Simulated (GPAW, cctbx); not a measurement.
# How the cutoff changes the density of NbC

NbC in the cubic space group Fm3̄m; a = 4.479 Å. Three structure factors of the conventional cell, by PBE in GPAW, with cutoffs from 300 eV to 750 eV on a 9 × 9 × 9 mesh. The geometry is the one relaxed with PBE.

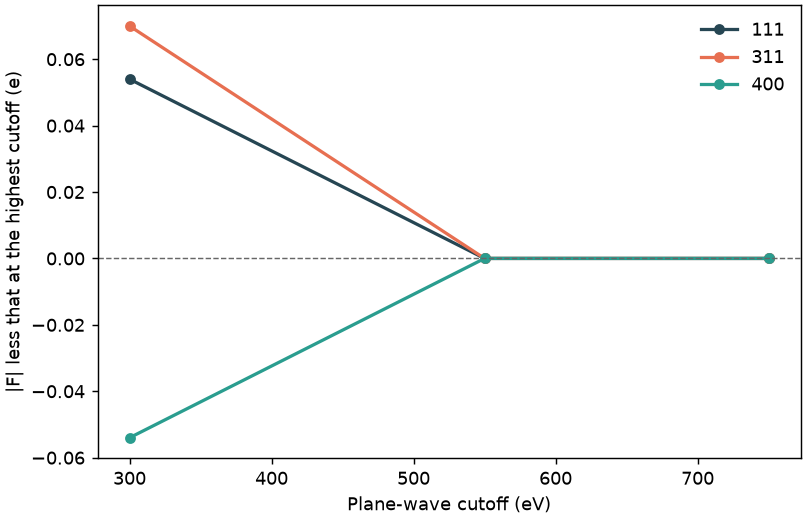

At 300 eV the worst of the three is off by 0.070 e from the last run. From 550 eV on, all three stay within 0.005 e of it. Bonding changes these structure factors by 1.99, 0.48 and 0.32 e.

Values given without a source come from calculations.

What the underlying runs cost (NbC), on shared hosts:

| program | run | level | atoms | k-mesh | cutoff | hardware | runs | wall time |
| --- | --- | --- | --- | --- | --- | --- | --- | --- |
| GPAW | SCF and density | PBE | 2 | 9×9×9 | 550 eV | 4 MPI ranks of Arm Neoverse V2 | 1 | 5.9 s |
| cctbx | structure factors | – | – | – | – | 1 thread of Arm Neoverse V2 | 3 | 0.23 to 0.25 s each |
| GPAW | SCF and density | PBE | 2 | 9×9×9 | 300 eV | 4 MPI ranks of Arm Neoverse V2 | 1 | 4.2 s |
| GPAW | SCF and density | PBE | 2 | 9×9×9 | 750 eV | 4 MPI ranks of Arm Neoverse V2 | 1 | 7.4 s |

Each time is that of one step. Some steps read the files of earlier runs, which need not all be listed here.
